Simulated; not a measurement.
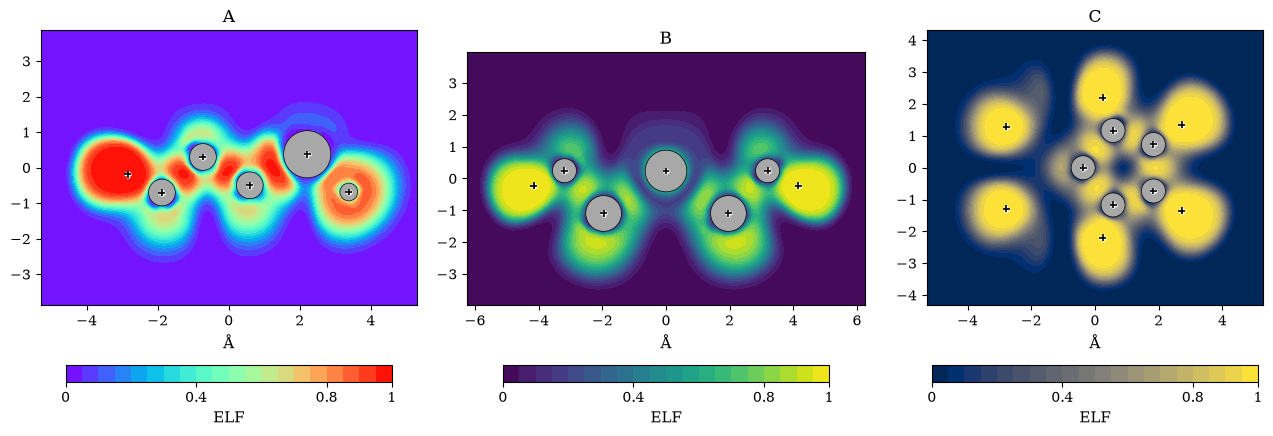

The ELF of 3 systems, each on a plane through atoms (crosses mark nuclei in the plane; grey discs cover the cores).

Level of theory: RKS PBE0-D4/def2-TZVPP.

System 1: C9H14 (SMILES CC(C)(C)C1C=CC=C1), the plane of atoms C5, C9 and C8. Geometry: PBE0-D4/def2-TZVP.

```yaml
atoms:
  - { symbol: C, position_ang: [-0.2616, -0.8360, -1.9110] }
  - { symbol: C, position_ang: [-0.2456, -0.7387, -0.3880] }
  - { symbol: C, position_ang: [1.0618, -1.3150, 0.1466] }
  - { symbol: C, position_ang: [-1.4208, -1.5404, 0.1645] }
  - { symbol: C, position_ang: [-0.3936, 0.7450, 0.0328] }
  - { symbol: C, position_ang: [0.6761, 1.6782, -0.4480] }
  - { symbol: C, position_ang: [1.1619, 2.3804, 0.5857] }
  - { symbol: C, position_ang: [0.4789, 1.9659, 1.8070] }
  - { symbol: C, position_ang: [-0.4170, 1.0147, 1.5069] }
  - { symbol: H, position_ang: [0.5935, -0.3247, -2.3580] }
  - { symbol: H, position_ang: [-1.1744, -0.3996, -2.3269] }
  - { symbol: H, position_ang: [-0.2198, -1.8829, -2.2236] }
  - { symbol: H, position_ang: [1.9227, -0.7662, -0.2413] }
  - { symbol: H, position_ang: [1.1649, -2.3622, -0.1507] }
  - { symbol: H, position_ang: [1.0973, -1.2672, 1.2371] }
  - { symbol: H, position_ang: [-1.3642, -2.5779, -0.1758] }
  - { symbol: H, position_ang: [-1.4248, -1.5519, 1.2564] }
  - { symbol: H, position_ang: [-2.3761, -1.1293, -0.1748] }
  - { symbol: H, position_ang: [-1.3533, 1.0937, -0.3855] }
  - { symbol: H, position_ang: [0.9780, 1.7723, -1.4818] }
  - { symbol: H, position_ang: [1.9294, 3.1423, 0.5359] }
  - { symbol: H, position_ang: [0.6688, 2.3773, 2.7903] }
  - { symbol: H, position_ang: [-1.0821, 0.5220, 2.2023] }
```

System 2: C5H11F3Si, the plane of atoms C5, Si6 and F8. Geometry: PBE0-D4/def2-TZVP.

```yaml
atoms:
  - { symbol: C, position_ang: [0.1494, -1.0543, -1.2305] }
  - { symbol: C, position_ang: [0.3929, -0.3584, 0.1061] }
  - { symbol: C, position_ang: [1.8685, -0.4954, 0.4766] }
  - { symbol: C, position_ang: [-0.4553, -1.0174, 1.1906] }
  - { symbol: C, position_ang: [0.0683, 1.1440, 0.0018] }
  - { symbol: Si, position_ang: [-1.6315, 1.7014, -0.4216] }
  - { symbol: F, position_ang: [-2.1339, 1.1959, -1.8329] }
  - { symbol: F, position_ang: [-1.6685, 3.2813, -0.4688] }
  - { symbol: F, position_ang: [-2.7258, 1.2557, 0.6288] }
  - { symbol: H, position_ang: [0.7317, -0.5885, -2.0304] }
  - { symbol: H, position_ang: [-0.9027, -1.0228, -1.5225] }
  - { symbol: H, position_ang: [0.4459, -2.1045, -1.1695] }
  - { symbol: H, position_ang: [2.0807, -0.0122, 1.4343] }
  - { symbol: H, position_ang: [2.1492, -1.5485, 0.5620] }
  - { symbol: H, position_ang: [2.5092, -0.0372, -0.2818] }
  - { symbol: H, position_ang: [-1.5209, -0.9866, 0.9518] }
  - { symbol: H, position_ang: [-0.3156, -0.5238, 2.1563] }
  - { symbol: H, position_ang: [-0.1717, -2.0664, 1.3073] }
  - { symbol: H, position_ang: [0.3119, 1.6375, 0.9518] }
  - { symbol: H, position_ang: [0.7266, 1.6097, -0.7431] }
```

System 3: C3H9FS3Sn (SMILES C[S][Sn]([F])([S]C)[S]C), the plane of atoms S5, Sn3 and S7. Geometry: PBE0-D4/def2-TZVP; core potentials replace the inner electrons of Sn.

```yaml
atoms:
  - { symbol: C, position_ang: [-0.3530, 1.6637, -1.6450] }
  - { symbol: S, position_ang: [-0.8590, 1.5037, 0.0971] }
  - { symbol: Sn, position_ang: [0.1561, -0.6104, 0.5249] }
  - { symbol: F, position_ang: [-0.3266, -0.8802, 2.3703] }
  - { symbol: S, position_ang: [2.5200, -0.5518, 0.3460] }
  - { symbol: C, position_ang: [2.8309, 0.8636, 1.4491] }
  - { symbol: S, position_ang: [-0.7733, -2.3602, -0.7780] }
  - { symbol: C, position_ang: [-2.5279, -2.0828, -0.3759] }
  - { symbol: H, position_ang: [0.7321, 1.6836, -1.7438] }
  - { symbol: H, position_ang: [-0.7664, 0.8606, -2.2546] }
  - { symbol: H, position_ang: [-0.7571, 2.6147, -1.9918] }
  - { symbol: H, position_ang: [3.8897, 1.0992, 1.3425] }
  - { symbol: H, position_ang: [2.2419, 1.7324, 1.1563] }
  - { symbol: H, position_ang: [2.6240, 0.6021, 2.4854] }
  - { symbol: H, position_ang: [-3.0937, -2.7410, -1.0351] }
  - { symbol: H, position_ang: [-2.8208, -1.0507, -0.5667] }
  - { symbol: H, position_ang: [-2.7362, -2.3466, 0.6596] }
```

> Match each panel to its system.

Panel A is system 2, C5H11F3Si: the plane holds C, Si, F and H. C–C (1.53 Å): the ELF peaks at about 0.95 between the atoms; a covalent bond. Panel B is system 3, C3H9FS3Sn: the plane holds Sn, S, C and H. C–S (1.82 Å): the ELF peaks at about 0.90 between the atoms (a covalent bond). Panel C is system 1, C9H14: the plane holds C and H. C–C (1.34 Å): the ELF peaks at about 0.90 between the atoms: a short, multiple covalent bond.

Cost: 3 timed runs behind this (PBE0-D4/def2-TZVPP single point; inputs of 17 to 23 atoms) took 2.7 to 13 s of wall time each, on one NVIDIA H100 GPU, with 4 threads of AMD EPYC 7R13. Launch command of the longest: `dft run in.yaml --threads 4 --pin off --events-out ev --progress --plain --max-ram 66560MiB --backend cuda --devices 0, --max-vram 37GiB`. The hosts and some GPUs were shared, and the program was a development build.
